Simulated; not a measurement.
# Is the response still linear at 0.4 V/Å? 2H-MoSSe 3 layers, 2H (AA')

The dipole of a slab grows in proportion to a weak field along its normal. Does the weak-field slope carry to a strong field?

How it was computed: unnamed code, plane waves with PAW datasets (the program's set soft_2), PBE-D3(BJ); atoms held at their relaxed places, 18 Å of vacuum, dipole correction, cell area 8.94 Å², 18×18 k-points, smearing 0.02585 eV. Without field the slab has a gap of 0.23 eV.

| run | field (V/Å) | dipole (e·Å) |
| --- | --- | --- |
| run 1 | −0.10 | −0.18111 |
| run 2 | −0.05 | −0.14088 |
| run 3 | 0.00 | −0.10043 |
| run 4 | 0.05 | −0.05952 |
| run 5 | 0.10 | −0.01788 |
| run 6 | 0.40 | ? |

Q: Estimate the withheld value from the rows shown.

A least-squares line through the 5 rows shown has slope 0.815640 and intercept −0.099964; no row lies more than 0.00052 e·Å off it. A perfect conductor with that slope would be 180.95 × 0.81564 / 8.94 = 16.51 Å thick. At 0.40 it gives 0.815640 × 0.40 + (−0.099964) = 0.22629 e·Å, beyond the rows fitted. Rounding and scatter of the rows alone allow about ±0.00208 e·Å there.

The run itself gives 0.24143 e·Å: a miss of +0.01514 e·Å. That is 4.6 % of the induced dipole, a departure from the straight line; meanwhile the gap has gone from 0.23 eV to under 0.05 eV.

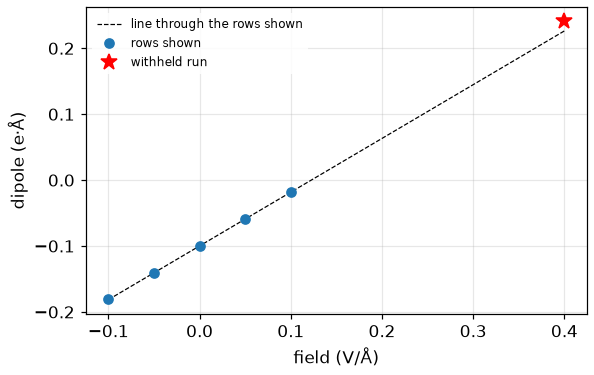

The fit and the withheld run.

**Limits.** Ions are held, so this is the electronic response. Of the series that stay linear within 1 %, this collection keeps about one in seven, and it keeps all that bend. With a small gap or none the response hangs on mesh and smearing, which were not varied here.

Wall times in the study that this comes from, which may hold more runs than are used here (PBE-D3(BJ), MoSeS, 9 atoms, cutoff 420 eV), all on 4 threads of Arm Neoverse V1, shared host:

| run | k-mesh | runs | wall time |
| --- | --- | --- | --- |
| cell relaxation | 12×12×1 | 1 | 4.6 min |
| SCF, bands and DOS | 18×18×1 | 1 | 47 s |
| SCF and bands | 18×18×1 | 10 | 53 to 58 s each |
